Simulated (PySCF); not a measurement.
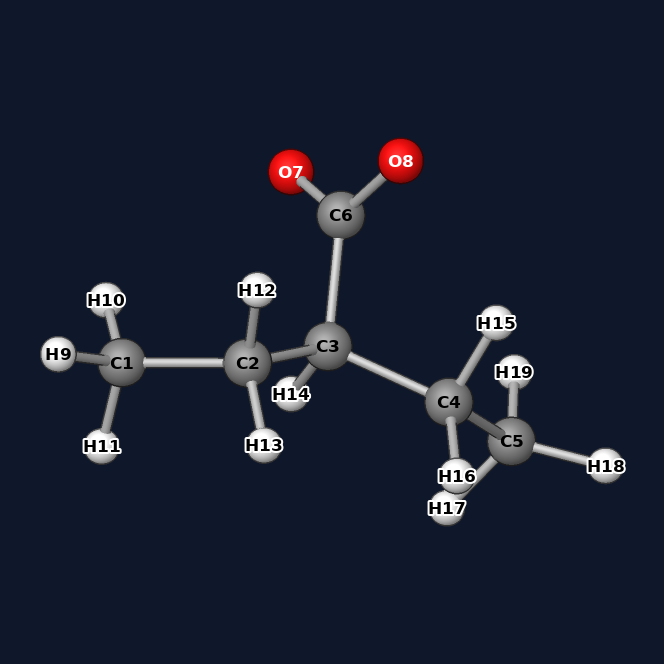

The questions are on isotropic NMR shieldings of the C atoms. State: charge −1, singlet. Geometry: a frame of a GFN2-xTB molecular-dynamics simulation, not a minimum. Properties computed with GIAO PBE0/pcSseg-1 NMR shielding, non-relativistic, gas phase (PySCF 2.14.0).

Which C atom is the most shielded (lowest chemical shift)?

C1 (171.3 ppm).

Which C atom is the least shielded (highest chemical shift)?

C6 (10.2 ppm).

How wide is the range of C shifts?

161.1 ppm.

Give the isotropic NMR shieldings of the C atoms atom by atom.

```tsv
atom	σ (ppm)
C1	171.3
C2	153.0
C3	126.3
C4	140.3
C5	161.4
C6	10.2
```

Run time: the PBE0/pcSseg-1 NMR shielding run behind this (19 atoms in its input) took 89 s (wall time) on one thread (processor not recorded).
